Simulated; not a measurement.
# CH$_{3}$ClOS$_{2}$W (SMILES C[O][W](=[S])(=[S])[Cl]): what the fields show

Input file:

```
crystal:
  periodic: [false, false, false]
  atoms:
    - {symbol: C, position_ang: [1.042069, -1.277665, -0.134799]}
    - {symbol: Cl, position_ang: [-0.805666, 2.502892, 2.216481]}
    - {symbol: O, position_ang: [0.430103, -0.172577, 0.464910]}
    - {symbol: S, position_ang: [-2.617907, 0.562461, -0.231410]}
    - {symbol: S, position_ang: [0.022270, 2.477008, -1.298385]}
    - {symbol: W, position_ang: [-0.686964, 1.274271, 0.305508]}
    - {symbol: H, position_ang: [1.694453, -1.762529, 0.606415]}
    - {symbol: H, position_ang: [1.646526, -0.952393, -0.996817]}
    - {symbol: H, position_ang: [0.276566, -1.994857, -0.471968]}
basis:
  gaussian:
    orbitals: def2-SVPD
hamiltonian:
  xc: {name: PBE0}
output:
  forces: true
  orbitals: {seedname: orbitals}
```

Launched as:

```sh
dft run input.yaml --threads 2 --pin off --max-ram 6090MiB --events-out events.jsonl --progress --plain --runs-dir runs
```

Geometry: PBE0-D4/def2-SVP; core potentials replace the inner electrons of W.

Method: isolated molecule in a Gaussian basis; Kohn-Sham density functional theory, functional PBE0.

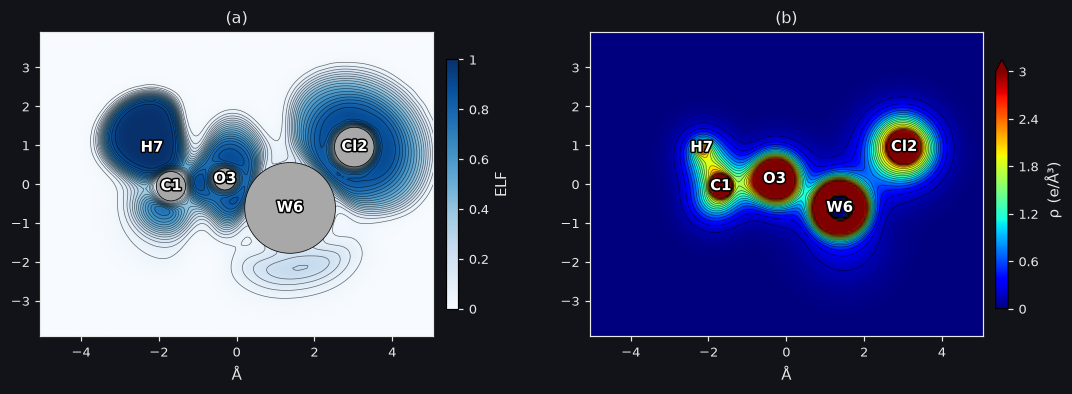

Figure 1. (a) electron localisation function; (b) electron density on the plane of atoms O3, C1 and H7. Grey discs cover the atomic cores in the ELF map.

**Read the bonding off the picture.**

Atoms in the plane: C, Cl, O, W and H. C–O (1.40 Å): ρ is about 2 e/Å³ halfway, with its minimum of 1.7 e/Å³ about 0.5 Å from C; the ELF peaks at about 0.90 between the atoms, as expected for a shared but strongly polarised pair. W–O (1.83 Å): ρ at the midpoint is about 1.2 e/Å³; the ELF peaks at about 0.80 in the valence shell of O, 0.5 Å from its nucleus, and drops to about 0.25 between the two atoms. W–Cl (2.27 Å): ρ at the midpoint is about 0.72 e/Å³; the ELF peaks at about 0.85 in the valence shell of Cl, 0.8 Å from its nucleus, and is about 0.40 at the midpoint. C–H (1.10 Å): ρ is about 2 e/Å³ halfway; the ELF climbs to about 1 towards the hydrogen, as it does in any bond to H: a covalent bond by its length.

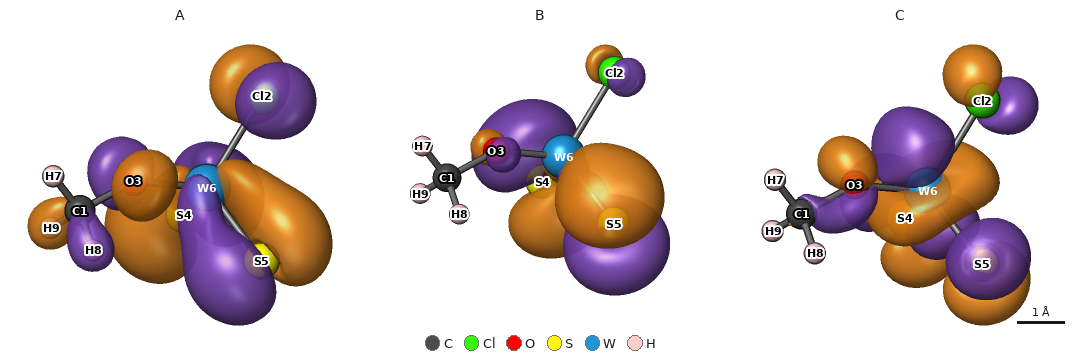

Figure 2. Three frontier orbitals at ±0.08 Å⁻³ᐟ² (orange and purple are the two phases), in no order.

**Which picture is the HOMO−1, the HOMO and the LUMO?**

A is the HOMO−1 (−8.24 eV). It lies mainly on S4 (about 30 %), S5 (about 25 %), W6 (about 15 %), O3 (about 15 %) and Cl2 (about 10 %); largely a combination of lone pairs on S4, S5, O3 and Cl2. B is the HOMO (−7.34 eV). It lies mainly on S4 (about 45 %), S5 (about 45 %) and W6 (about 10 %); largely a combination of lone pairs on S4 and S5. C is the LUMO (−2.98 eV). Its weight (Hirshfeld) is mainly on W6 (about 55 %), S4 (about 15 %), S5 (about 15 %), O3 (about 10 %) and Cl2 (about 10 %).

**What is the HOMO–LUMO gap?**

4.36 eV between the orbital energies.

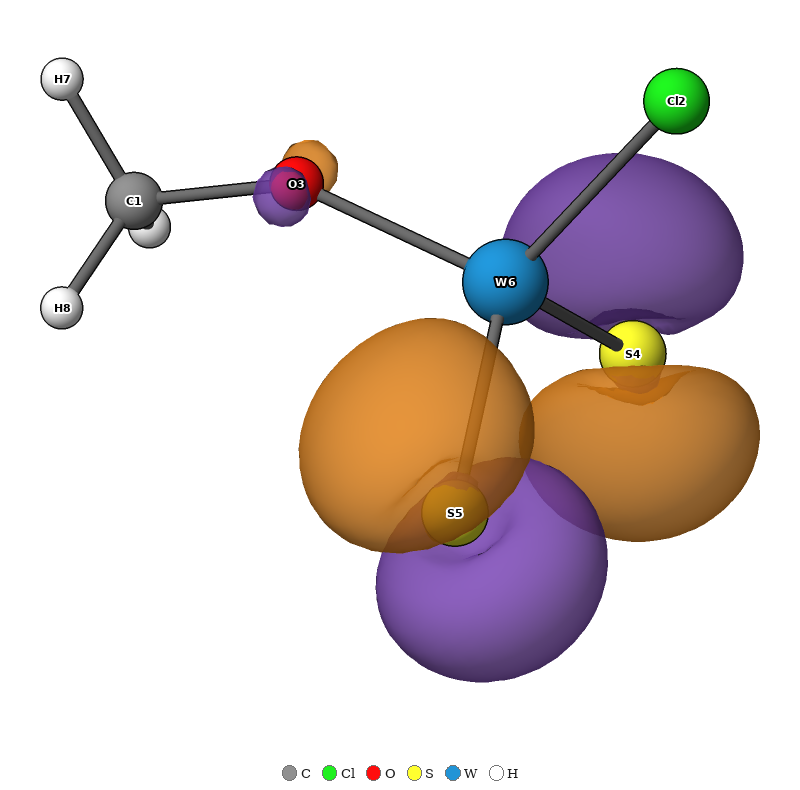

Figure 3. One frontier orbital at ±0.15 Å⁻³ᐟ² (orange and purple are the two phases), seen at a tilt.

**Which orbital is it: HOMO or LUMO?**

The HOMO, at −7.34 eV. It lies mainly on S4 (about 45 %), S5 (about 45 %) and W6 (about 10 %); largely a combination of lone pairs on S4 and S5.

Run time: the run behind this (9 atoms in its input) needed 8.4 s of wall time on 2 threads of Arm Neoverse V2. The host was shared, and the program was a development build.
